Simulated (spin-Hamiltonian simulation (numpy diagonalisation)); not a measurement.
# A muon and two ¹H nuclei

Without an applied field, a muon's spin precesses in the fields of nearby nuclear moments. The curve is computed for a muon at rest with two ¹H nuclei on opposite sides at 1.49 and 1.84 Å, averaged over a powder.

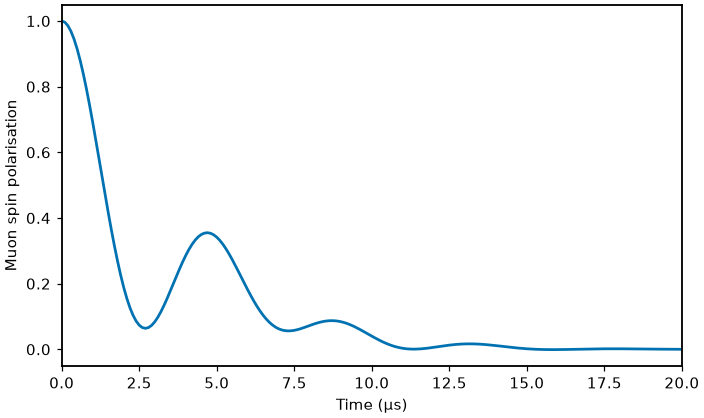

The polarisation first falls to 0.06 at 2.7 µs. Several frequencies overlap in the signal; the strongest parts are near 0.22 and 0.16 MHz. They scale with the dipolar frequency (μ₀/4π) h γ_μ γ_n / r³, 0.115 MHz for the nearest ¹H nucleus, and so with 1/r³: with all distances 1 % longer the oscillation would be about 3 % slower. The whole curve is multiplied by a slow Gaussian damping (0.19 µs⁻¹) that stands for all other nuclei, so it tends to zero at long times.
